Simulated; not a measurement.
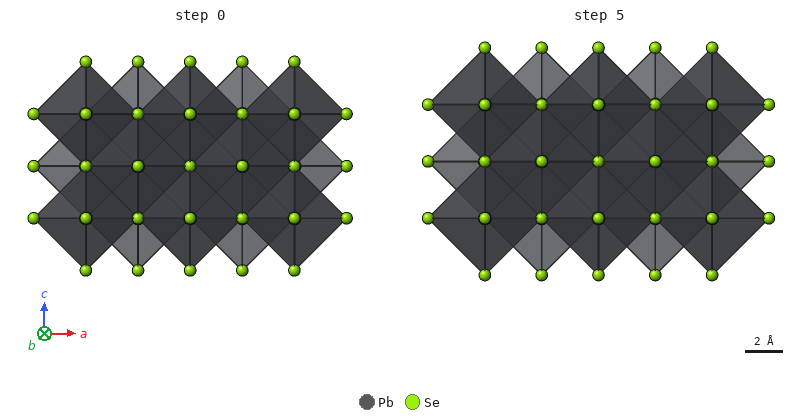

The structure of a crystal of PbSe (a generated structure, set up in Fm-3m) before (left) and after (right) a relaxation, at one scale.

A polyhedral model of the conventional cell (4 times the calculation's cell), repeated 2 × 1 × 1 with one cell outlined, seen along the b axis. Lengths and directions refer to the drawn axes.

Case: cell and atoms relaxed from a first guess.

Theory: DFT, PBE, PAW with the program's default frozen-core files, scalar-relativistic.

Input file:
```yaml
crystal:
  lattice:
    - [0.0, 2.8525180429, 2.8525180429]
    - [2.8525180429, 0.0, 2.8525180429]
    - [2.8525180429, 2.8525180429, 0.0]
  atoms:
    - { symbol: Pb, position: [0.0, 0.0, 0.0] }
    - { symbol: Se, position: [0.5, 0.5, 0.5] }
kpoints:
  mp_grid: { grid: [10, 10, 10] }
scf:
  occupations: { method: fermi_dirac, width: 0.03 }
hamiltonian:
  xc: pbe
  pseudopotentials: { kind: paw }
output:
  forces: true
  stress: true
relax:
  f_tol: 0.005
  max_steps: 80
  cell: {}
```

> What changed between the two?

After 4 accepted moves (5 points after the start) the energy has fallen by 358 meV per atom. All forces vanish by symmetry, so only the cell relaxes. Pressure: 21.15 GPa at the start and 0.05 GPa at the end. At 1 point the geometry stayed and the basis and grid were re-selected for the new cell (energy shift of 0.8 meV per atom at most each time). No atom moves by more than 0.005 Å relative to the cell. The volume changes by +29.3 %, with a = b = c 5.705 → 6.216 Å (+9.0 %). Some distances before and after: Pb1–Se2 2.853 → 3.108 Å. The space group stays Fm-3m (No. 225).

Cost: the run behind this (2 atoms in its input) took 11 s (wall time) on one thread (processor not recorded). The program was a development build.
